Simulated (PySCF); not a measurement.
# C₃H₆FNO₂: a tour of settings

Which settings matter for C₃H₆FNO₂ (`CO[C@@H](F)C(N)=O`), and how do bad ones show?

The runs use PySCF 2.14.0, with density-fitted response routines of our own; the level of theory stands in each step. All values are computed, except where a source is named. Atoms count from 0, in the outputs and in this text.

**1. The molecule as given**

13 atoms, charge 0, multiplicity 1; geometry from: GFN2-xTB.

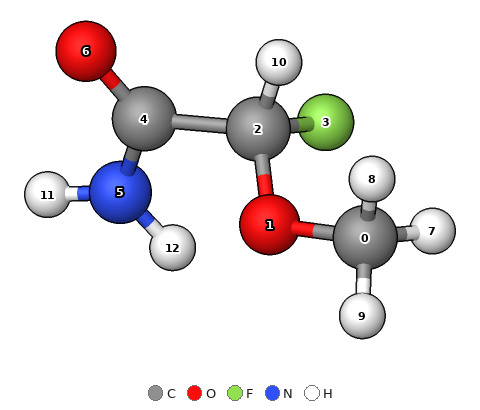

The starting geometry (carbon grey, oxygen red, fluorine green, nitrogen blue, hydrogen white), atoms numbered; sticks join atoms by distance.

**2. J couplings: wB97X-D/pcseg-1**

The job: settings as JSON, then the geometry in Å.

```
{"job": {"kind": "j", "xc": "wB97X-D", "basis": "pcseg-1", "scf": {"guess": "huckel", "conv": 1e-07}}, "charge": 0, "multiplicity": 1}
C     -2.085893    -0.179262    -0.199831
O     -0.701969    -0.091082    -0.504791
C      0.084649     0.314281     0.538347
F      0.174718    -0.711531     1.480371
C      1.502428     0.610259     0.003288
N      2.073951    -0.472506    -0.542163
O      2.005897     1.702383     0.081132
H     -2.264996    -0.916683     0.587052
H     -2.473349     0.793789     0.116943
H     -2.575337    -0.491892    -1.118693
H     -0.314001     1.183986     1.084043
H      2.994007    -0.397841    -0.943919
H      1.575506    -1.343414    -0.599505
```

Level: wB97X-D/pcseg-1 indirect spin-spin coupling, non-relativistic, gas phase.

Launch:

```console
OMP_NUM_THREADS=1 python probes_run.py task.json out
```

This one command runs all jobs of the session in turn.

The log of the run:

```text
final grid: 110872 points
cycle   1  E = -418.1606235370  dE =  1.309e+00  |g| = 4.802e+00  |ddm| = 5.877e+00
cycle   2  E = -414.1066620337  dE =  4.054e+00  |g| = 5.437e+00  |ddm| = 1.491e+01
cycle   3  E = -422.6446301075  dE = -8.538e+00  |g| = 7.020e-01  |ddm| = 1.408e+01
cycle   4  E = -422.7043682243  dE = -5.974e-02  |g| = 5.509e-01  |ddm| = 1.110e+00
cycle   5  E = -422.7578578967  dE = -5.349e-02  |g| = 7.469e-02  |ddm| = 3.939e-01
cycle   6  E = -422.7589589339  dE = -1.101e-03  |g| = 2.795e-02  |ddm| = 8.844e-02
cycle   7  E = -422.7591329392  dE = -1.740e-04  |g| = 9.293e-03  |ddm| = 3.480e-02
cycle   8  E = -422.7591547485  dE = -2.181e-05  |g| = 2.621e-03  |ddm| = 1.690e-02
cycle   9  E = -422.7591563826  dE = -1.634e-06  |g| = 6.743e-04  |ddm| = 5.229e-03
cycle  10  E = -422.7591564928  dE = -1.102e-07  |g| = 2.397e-04  |ddm| = 9.415e-04
cycle  11  E = -422.7591565080  dE = -1.521e-08  |g| = 7.207e-05  |ddm| = 2.560e-04
converged SCF energy = -422.7591565080

Indirect spin-spin couplings (Hz)
  i      j    bonds     total        FC       PSO       DSO        SD
  0 C    1 O    1     10.755    12.382    -1.497    -0.130         -
  0 C    2 C    2     -1.979    -1.714    -0.263    -0.002         -
  0 C    3 F    3      0.337     0.406     0.076    -0.039    -0.105
  0 C    4 C    3      4.718     4.741     0.041    -0.064         -
  0 C    7 H    1    140.997   140.211    -0.012     0.798         -
  0 C    8 H    1    137.596   136.797     0.016     0.784         -
  0 C    9 H    1    140.458   139.775    -0.055     0.738         -
  0 C   10 H    3      4.312     4.233    -0.002     0.080         -
  1 O    2 C    1     17.297    13.985     3.499    -0.187         -
  1 O    3 F    2    -42.822   -21.855   -12.639     0.001    -8.329
  1 O    4 C    2     -9.181    -9.228     0.103    -0.056         -
  1 O    5 N    3     -0.387    -0.366    -0.026     0.009    -0.004
  1 O    7 H    2     -2.246    -1.716    -0.615     0.085         -
  1 O    8 H    2     -2.041    -1.505    -0.630     0.094         -
  1 O    9 H    2    -11.327   -10.607    -0.748     0.028         -
  1 O   10 H    2     -1.154    -1.369     0.133     0.082         -
  1 O   11 H    4      0.561     0.509    -0.145     0.197         -
  2 C    3 F    1   -223.507  -249.702     8.881     1.152    16.163
  2 C    4 C    1     75.458    75.699    -0.653     0.412         -
  2 C    5 N    2     -7.772    -7.719    -0.058    -0.022     0.027
  2 C    6 O    2     -7.150    -6.738    -0.410    -0.002         -
  2 C    7 H    3      2.042     2.157    -0.157     0.041         -
  2 C    8 H    3      1.364     1.418    -0.167     0.113         -
  2 C    9 H    3      8.115     8.355     0.288    -0.529         -
  2 C   10 H    1    178.363   177.742    -0.885     1.506         -
  2 C   11 H    3      5.256     5.402     0.385    -0.531         -
  2 C   12 H    3     -0.239    -0.345    -0.191     0.297         -
  3 F    4 C    2     24.798    25.554    -1.639     0.262     0.620
  3 F    5 N    3      3.028     2.239     0.609    -0.027     0.208
  3 F    6 O    3     -0.325    -1.948    -0.113     0.161     1.574
  3 F    7 H    4      3.007     2.173     0.003     1.064    -0.233
  3 F    8 H    4      3.959     3.432     1.651    -0.732    -0.393
  3 F    9 H    4     -0.250     0.198     1.125    -1.405    -0.168
  3 F   10 H    2     61.603    62.688     2.856    -0.371    -3.569
  3 F   11 H    4     -1.918    -1.498     1.079    -1.646     0.146
  4 C    5 N    1    -25.613   -28.863     3.396    -0.130    -0.015
  4 C    6 O    1      5.585    -7.567    13.275    -0.124         -
  4 C    7 H    4     -0.462    -0.386     0.168    -0.244         -
  4 C    8 H    4     -0.375    -0.340     0.106    -0.141         -
  4 C   10 H    2      1.901     1.883    -0.194     0.212         -
  4 C   11 H    2     -0.038     1.339    -0.928    -0.449         -
  4 C   12 H    2      3.919     5.303    -1.008    -0.376         -
  5 N    6 O    2      1.413     3.045    -2.525    -0.021     0.914
  5 N   10 H    3     -0.753    -0.777    -0.163     0.201    -0.014
  5 N   11 H    1    -84.985   -82.422    -1.986    -0.362    -0.215
  5 N   12 H    1    -84.371   -81.872    -1.888    -0.394    -0.217
  6 O   10 H    3     -0.157    -0.157     0.044    -0.044         -
  6 O   11 H    3      1.861     0.280     1.484     0.096         -
  6 O   12 H    3      0.026    -1.541     1.120     0.446         -
  7 H    8 H    2     -6.672    -6.116     1.808    -2.363         -
  7 H    9 H    2     -9.415    -8.772     1.905    -2.549         -
  7 H   10 H    4      0.198     0.274     0.157    -0.233         -
  7 H   11 H    6     -0.441     0.009     0.901    -1.351         -
  8 H    9 H    2     -9.835    -9.160     1.924    -2.599         -
  8 H   10 H    4      0.774     0.122    -1.224     1.876         -
  8 H   11 H    6     -0.321     0.138     0.920    -1.380         -
  8 H   12 H    6     -0.356     0.010     0.758    -1.124         -
  9 H   10 H    4     -0.807    -0.208     1.178    -1.777         -
  9 H   11 H    6     -0.316     0.054     0.746    -1.116         -
 10 H   12 H    4     -0.600     0.116     1.344    -2.060         -
 11 H   12 H    2      0.463     1.437     4.665    -5.639         -
```

It took 19 s on 1 thread of Arm Neoverse V2, shared host; peak memory 0.74 GiB.

This basis has no tight s functions, so the Fermi-contact terms are rough.

Couplings of 1 Hz or more over one to four bonds, nine at most for each number, with means over like pairs (isotopes 13C, 19F, 1H, 15N, 17O):

| pair | bonds | J (Hz) | Fermi contact (Hz) | dihedral (°) |
| --- | --- | --- | --- | --- |
| C2–F3 | 1 | -223.5 | -249.7 | – |
| C2–H10 | 1 | 178.4 | 177.7 | – |
| C0–H7 | 1 | 139.7 | 138.9 | – |
| N5–H11 | 1 | -85.0 | -82.4 | – |
| N5–H12 | 1 | -84.4 | -81.9 | – |
| C2–C4 | 1 | 75.5 | 75.7 | – |
| C4–N5 | 1 | -25.6 | -28.9 | – |
| O1–C2 | 1 | 17.3 | 14.0 | – |
| C0–O1 | 1 | 10.8 | 12.4 | – |
| F3–H10 | 2 | 61.6 | 62.7 | – |
| O1–F3 | 2 | -42.8 | -21.9 | – |
| F3–C4 | 2 | 24.8 | 25.6 | – |
| O1–C4 | 2 | -9.2 | -9.2 | – |
| H7–H8 | 2 | -8.6 | -8.0 | – |
| C2–N5 | 2 | -7.8 | -7.7 | – |
| C2–O6 | 2 | -7.2 | -6.7 | – |
| O1–H7 | 2 | -5.2 | -4.6 | – |
| C4–H12 | 2 | 3.9 | 5.3 | – |
| C2–H11 | 3 | 5.3 | 5.4 | 179 |
| C0–C4 | 3 | 4.7 | 4.7 | -170 |
| C0–H10 | 3 | 4.3 | 4.2 | -46 |
| C2–H7 | 3 | 3.8 | 4.0 | – |
| F3–N5 | 3 | 3.0 | 2.2 | 58 |
| O6–H11 | 3 | 1.9 | 0.3 | -1 |
| F3–H7 | 4 | 2.2 | 1.9 | – |
| F3–H11 | 4 | -1.9 | -1.5 | – |

Means hide unlike values in this fixed geometry: O1–H7 from -11.3 to -2.0 Hz; C2–H7 from 1.4 to 8.1 Hz; F3–H7 from -0.2 to 4.0 Hz. They hold only if the pairs exchange fast.

The spin-dipole term was solved for some atoms only; pairs without it lack that part.

The response was solved for the nuclei of C, F, H, N alone, so couplings that need other nuclei can be missing.

Quadrupole couplings from the field gradients of the same density:

| atom | isotope | eQq/h (MHz) | η |
| --- | --- | --- | --- |
| O1 | 17O | -11.2 | 0.87 |
| O6 | 17O | 9.796 | 0.06 |
| N5 | 14N | -4.642 | 0.05 |

**3. Nuclear shieldings: BHandHLYP/pcSseg-1**

Same as in step 2 but for these lines:

```diff
@@ -1,2 +1,2 @@
-{"job": {"kind": "j", "xc": "wB97X-D", "basis": "pcseg-1", "scf": {"guess": "huckel", "conv": 1e-07}}, "charge": 0, "multiplicity": 1}
+{"job": {"kind": "nmr", "xc": "BHandHLYP", "basis": "pcSseg-1", "pop": false, "scf": {"conv": 1e-07}}, "charge": 0, "multiplicity": 1}
 C     -2.085893    -0.179262    -0.199831
```

With the program's defaults for keys left out, this is: GIAO BHandHLYP/pcSseg-1 NMR shielding, non-relativistic, gas phase.

The log of the run:

```text
final grid: 110872 points
cycle   1  E = -422.5094535684  dE =  1.269e+00  |g| = 1.044e+00  |ddm| = 3.062e+00
cycle   2  E = -422.3239286746  dE =  1.855e-01  |g| = 1.488e+00  |ddm| = 1.726e+00
cycle   3  E = -422.7103539212  dE = -3.864e-01  |g| = 1.630e-01  |ddm| = 1.150e+00
cycle   4  E = -422.7143259645  dE = -3.972e-03  |g| = 7.833e-02  |ddm| = 1.418e-01
cycle   5  E = -422.7153809459  dE = -1.055e-03  |g| = 7.815e-03  |ddm| = 5.465e-02
cycle   6  E = -422.7153984312  dE = -1.749e-05  |g| = 3.353e-03  |ddm| = 1.002e-02
cycle   7  E = -422.7154013824  dE = -2.951e-06  |g| = 1.179e-03  |ddm| = 4.595e-03
cycle   8  E = -422.7154017896  dE = -4.072e-07  |g| = 5.006e-04  |ddm| = 1.988e-03
cycle   9  E = -422.7154018390  dE = -4.937e-08  |g| = 1.467e-04  |ddm| = 4.932e-04
converged SCF energy = -422.7154018390

GIAO shielding tensors (ppm)
atom      isotropic    diamagn.    paramagn.     s11        s22        s33       span
  0 C      128.508     242.548    -114.040     93.532    109.133    182.859     89.327
  1 O      265.594     400.147    -134.554    193.884    290.055    312.842    118.958
  2 C       72.850     241.527    -168.676     56.469     72.759     89.324     32.855
  3 F      341.050     476.978    -135.928    257.154    373.017    392.978    135.824
  4 C       15.941     245.671    -229.730    -83.309     34.744     96.388    179.697
  5 N      161.205     322.814    -161.609     67.926    175.440    240.251    172.325
  6 O      -75.151     398.439    -473.590   -341.872   -212.321    328.741    670.614
  7 H       27.857      28.918      -1.061     23.583     26.340     33.650     10.067
  8 H       28.452      28.712      -0.260     24.630     26.245     34.482      9.852
  9 H       27.933      28.408      -0.475     23.982     25.802     34.016     10.035
 10 H       26.681      30.288      -3.607     24.302     25.597     30.144      5.841
 11 H       27.224      29.169      -1.945     22.955     23.265     35.453     12.498
 12 H       26.587      33.243      -6.656     21.347     27.321     31.093      9.747
```

Wall time 11 s (1 thread of Arm Neoverse V2, shared host); peak memory 0.66 GiB.

Shifts follow as δ = σ(reference) − σ, with reference shieldings (ppm) from runs at the same level and on the same kind of geometry: 1H TMS 31.90, 13C TMS 186.6, 19F CFCl3 198.6, 15N NH3 267.1, 17O H2O 336.3. The references are single molecules in the gas phase, so shifts against H2O, NH3, PH3, H3PO4 or CFCl3 are not on the usual liquid scales and can be off by tens of ppm. Atoms listed in one row are averaged.

```
     atoms                                               environment  σ (ppm)  δ (ppm)
        C4                                     amide carbonyl carbon     15.9    170.6
        C2                 sp3 CH bonded to F and O, α to a carbonyl     72.9    113.7
        C0                                 methyl carbon bonded to O    128.5     58.1
       H12                        hydrogen on an amide-type nitrogen    26.59     5.31
       H10  hydrogen on an sp3 CH bonded to F and O, α to a carbonyl    26.68     5.21
       H11                        hydrogen on an amide-type nitrogen    27.22     4.67
H7, H8, H9                   hydrogen on a methyl carbon bonded to O    28.08     3.82
        O6                                amide-type carbonyl oxygen    -75.2    411.5
        O1                                              ether oxygen    265.6     70.7
        F3                                 fluorine on an sp3 carbon    341.0   -142.5
        N5                                       amide-type nitrogen    161.2    105.9
```

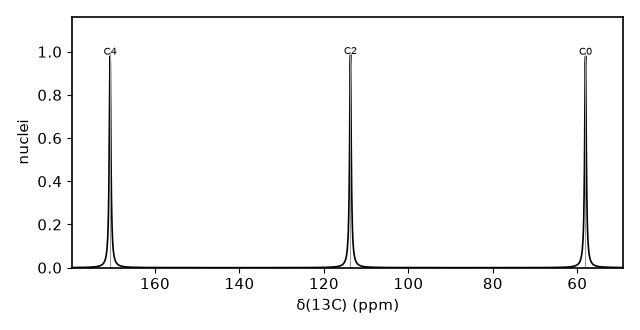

13C lines at the computed shifts, without couplings. Lines are broadened to a width of 0.45 ppm (Lorentzian).

(Part 1 of 2 ends here.)
